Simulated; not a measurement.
# ZrHCl (quintet): inputs that go wrong

2 inputs are run for ZrHCl (quintet) as typed; the log has to tell whether the result can be used and what must change.

Method: the settings change from run to run; program: unnamed code, Gaussian basis.

27 further runs of the same task are left out: 9 for a known fault of the program, 6 that didn't finish, 12 set aside as unsound or not needed.

### Step 1. The geometry

The geometry is a PBE0/def2-TZVP stationary point (not a proven minimum) of the parent state, kept for this charge and spin. No spin-orbit coupling is included. Elements past krypton take def2 core potentials.

3 atoms, charge 0, spin multiplicity 5.

Atoms are counted from 1 here; the program's logs count them from 0.

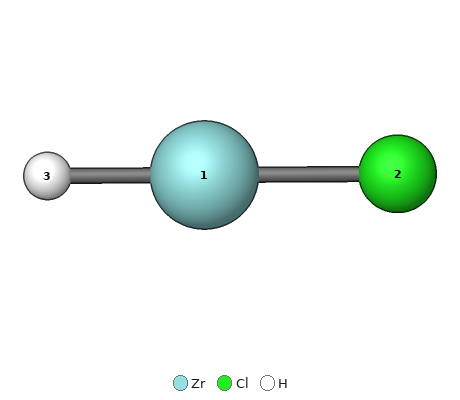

The geometry (zirconium light teal, chlorine green, hydrogen white); atoms are numbered from 1 in the order of the file.

### Step 2. Attempt 1

Input file in.yaml:

```yaml
crystal:
  periodic: [false, false, false]
  atoms:
    - {symbol: Zr, position_ang: [0.000000, 0.000000, 0.148733]}
    - {symbol: Cl, position_ang: [0.000000, 0.000000, -2.230367]}
    - {symbol: H, position_ang: [0.000000, 0.000000, 2.081633]}
basis:
  gaussian: {orbitals: def2-SVP, point_charges: [{charge: -0.50, position_ang: [4.269, 0.740, -0.967]}]}
magnetization: {spin_polarized: true, initial_magnetization: 5}
correlation: {method: mp2, electrons: valence}
```

Started as:

```console
$ dft run in.yaml --threads 1 --pin off --events-out ev --progress --plain --max-ram 2393MiB
```

Output:

```text
Error: a molecule whose nuclei and cores have a total charge of 30 cannot have a net charge of 0 together with 5 unpaired electrons
```

Run time: 0.03 s. Hardware: 1 thread of Arm Neoverse V2, shared host.

**Diagnosis.** The run was refused. The number of unpaired electrons doesn't fit the electron count. To mend it, make charge and initial_magnetization agree.

### Step 3. Attempt 2

Input file in.yaml:

```yaml
crystal:
  periodic: [false, false, false]
  atoms:
    - {symbol: Zr, position_ang: [0.000000, 0.000000, 0.148733]}
    - {symbol: Cl, position_ang: [0.000000, 0.000000, -2.230367]}
    - {symbol: H, position_ang: [0.000000, 0.000000, 2.081633]}
basis:
  gaussian: {orbitals: def2-SVP}
magnetization: {spin_polarized: false, initial_magnetization: 4}
hamiltonian: {xc: r2scan}
correlation: {method: sc_nevpt2, electrons: valence, active_space: {window: {electrons: 6, orbitals: 6}}}
```

Launched as before.

Output:

```text
Error: invalid value for `correlation.active_space`: it starts from restricted Hartree–Fock orbitals; set hamiltonian.xc: hf without magnetization.spin_polarized
```

It took 0.03 s on 1 thread of Arm Neoverse V2, shared host.

Diagnosis: The run was refused. An active space is asked on a functional's orbitals. To mend it, start from Hartree-Fock.

### Step 4. How the runs ended

| attempt | level | ended | cause | time |
| --- | --- | --- | --- | --- |
| 1 | MP2 on UHF/def2-SVP | refused | the number of unpaired electrons doesn't fit the electron count | 0.03 s |
| 2 | NEVPT2(6,6)/def2-SVP | refused | an active space is asked on a functional's orbitals | 0.03 s |

2 refused.
